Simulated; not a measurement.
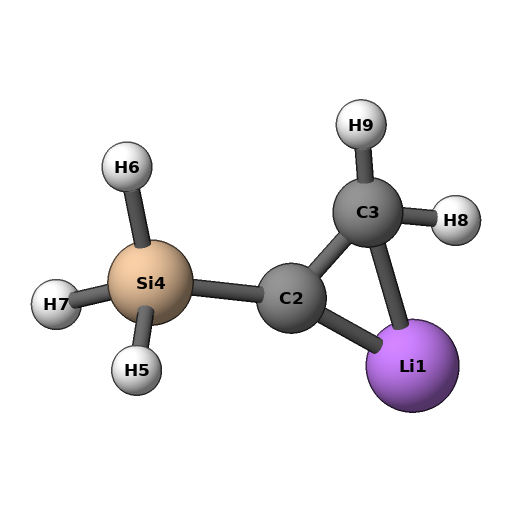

The questions are on Mulliken charges. The geometry was computed by an optimisation with PBE-D4/def2-SVP. No frequency run is at hand to confirm it as a minimum. Properties computed with RKS PBE-D4/def2-SVP.

List the Mulliken charges.

| atom | value (e) |
| --- | --- |
| Li1 | 0.56 |
| C2 | −0.43 |
| C3 | −0.16 |
| Si4 | 0.29 |
| H5 | −0.08 |
| H6 | −0.10 |
| H7 | −0.08 |
| H8 | −0.03 |
| H9 | 0.03 |

Mulliken values depend strongly on the basis set and can even reverse the polarity of a bond.

The run behind this (9 atoms in its input) took 17 s of wall time on 2 threads of Arm Neoverse V1. The host was shared, so the time is rough. The program was a development build.
